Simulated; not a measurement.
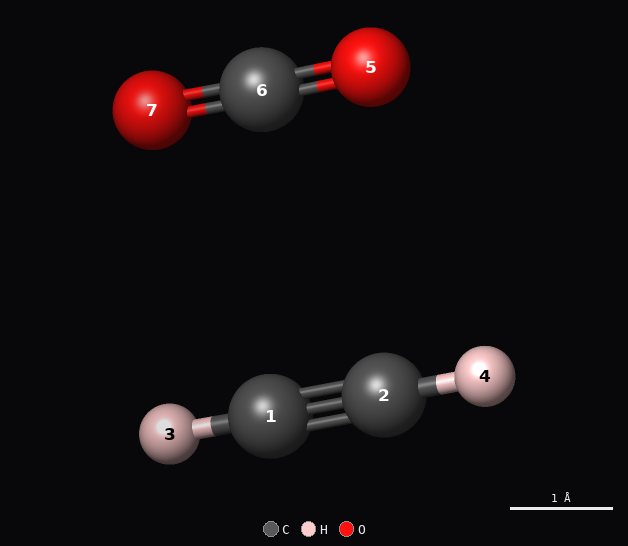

The atoms are numbered. The computed structure is the end point of a PBE-D4/def2-SVP optimisation. No frequency run is at hand to confirm it as a minimum.

Describe the coordination of atom 1.

Answer. C1 has 2 neighbours (C2 at 1.22, H3 at 1.08 Å); the arrangement is linear.

How are the neighbours of atom 6 arranged?

Answer. C6 has 2 neighbours (O5 at 1.17, O7 at 1.17 Å); the arrangement is linear.

The calculation behind this (7 atoms in its input) took 6 s (wall time) on 4 threads of Intel Xeon 6975P-C. The host was shared, and the program was a development build.
